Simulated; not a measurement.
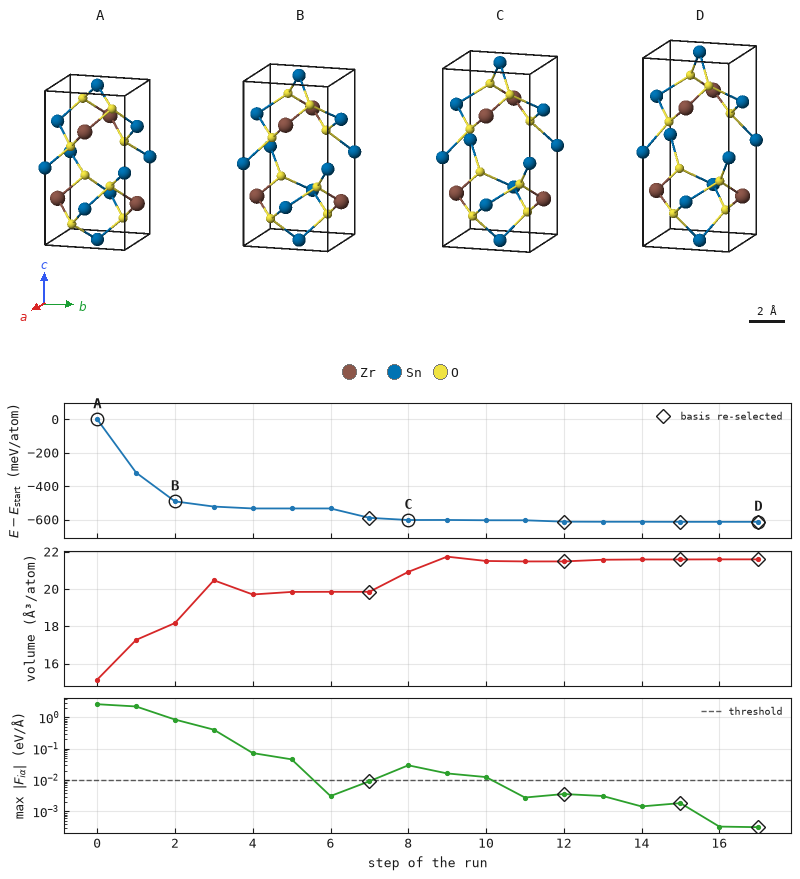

Frames of a relaxation of crystalline ZrSn₂O₄ (built on the MnGa2S4-82 type type), marked on the history of the run. Style: ball-and-stick. Shown: the conventional cell (2 times the calculation's cell), slightly off an axis. Lengths and directions refer to the drawn axes.

The calculation used DFT, PBEsol, plane waves, PAW.

Input
```yaml
crystal:
  lattice:
    - [-2.41249384, 2.41249384, 4.55149123]
    - [2.41249384, -2.41249384, 4.55149123]
    - [2.41249384, 2.41249384, -4.55149123]
  atoms:
    - { symbol: Zr, position: [0.25, 0.75, 0.5] }
    - { symbol: Sn, position: [0.75, 0.25, 0.5] }
    - { symbol: Sn, position: [0.5, 0.5, 0.0] }
    - { symbol: O, position: [0.37923259, 0.87918127, 0.02051129] }
    - { symbol: O, position: [0.12081873, 0.14133002, 0.50005132] }
    - { symbol: O, position: [0.6412787, 0.62076741, 0.49994868] }
    - { symbol: O, position: [0.85866998, 0.3587213, 0.97948871] }
kpoints:
  mp_grid: { grid: [6, 6, 6] }
hamiltonian:
  xc: pbesol
scf:
  occupations: { method: fermi_dirac, width: 0.03 }
relax:
  f_tol: 0.01
  cell: {}
  max_steps: 120
```

Launched with:
```bash
dft run input.yaml --threads 4 --pin off --max-ram 4608MiB --backend cpu --events-out ev --progress --plain --runs-dir out
```

Describe the path.

The largest moves relative to the cell, 0.54 Å, are those of O4, O5, O6 and O7. O7 goes along [2 0 1]. Sn and Zr stay in place. The drawn cell changes as follows: a = b 4.825 → 5.214 Å (+8.1 %), c 9.103 → 11.118 Å (+22.1 %); the volume changes by +42.6 %. Near-neighbour distances that change, for instance: Sn2–O4 2.025 → 2.349 Å, Sn3–O4 2.022 → 2.322 Å, Zr1–O4 2.139 → 1.974 Å. Among the angles between lasting bonds that change: O4–Sn3–O7 115.2° → 86.8°, Zr1–O4–Sn3 105.7° → 124.8°, O4–Sn2–O7 107.8° → 124.6°. The space group stays I-4 (No. 82). After 13 accepted moves (17 points after the start) the energy has fallen by 613 meV per atom. Largest force component: 2.7 eV/Å at the start, 0.00032 eV/Å at the end. Pressure: 17.03 GPa at the start and 0.00 GPa at the end. At 4 points the geometry stayed and the basis and grid were re-selected for the new cell (energy shift of 56.1 meV per atom at most each time). The run took 26 s on 4 threads of AMD EPYC 9R45 96-Core Processor (Zen 5), with other jobs on the host, peak memory 0.6 GiB. Energy changes below include the shifts from bases selected anew. From step 0 to 2: O atoms move most (0.37 Å), volume +20.1 %, energy −491 meV per atom. From step 2 to 8: O atoms move most (0.15 Å), volume +15.1 %, energy −111 meV per atom. From step 8 to 17: O atoms move most (0.07 Å), volume +3.2 %, energy −10.9 meV per atom.

```
step  E − E(0), meV/atom  largest force component, eV/Å  pressure, GPa  volume, Å³/atom                      note
   0                0.00                         2.6553          17.03           15.137                          
   1             -318.96                         2.2486           6.60           17.268                          
   2             -491.05                         0.8588          10.11           18.173                          
   3             -522.09                         0.4080          -2.51           20.467                          
   4             -533.37                         0.0731           0.35           19.706                          
   5             -533.34                         0.0461           0.08           19.843                          
   6             -533.39                         0.0031           0.03           19.849                          
   7             -589.49                         0.0092           3.30           19.849  same geometry, new basis
   8             -602.53                         0.0298           0.98           20.918                          
   9             -602.29                         0.0164          -0.48           21.735                          
  10             -603.94                         0.0125          -0.08           21.503                          
  11             -604.12                         0.0028           0.01           21.479                          
  12             -612.34                         0.0036           0.15           21.479  same geometry, new basis
  13             -612.92                         0.0031          -0.01           21.569                          
  14             -612.96                         0.0014          -0.01           21.585                          
  15             -613.37                         0.0018           0.00           21.585  same geometry, new basis
  16             -613.38                         0.0003           0.00           21.590                          
  17             -613.39                         0.0003           0.00           21.590  same geometry, new basis
```
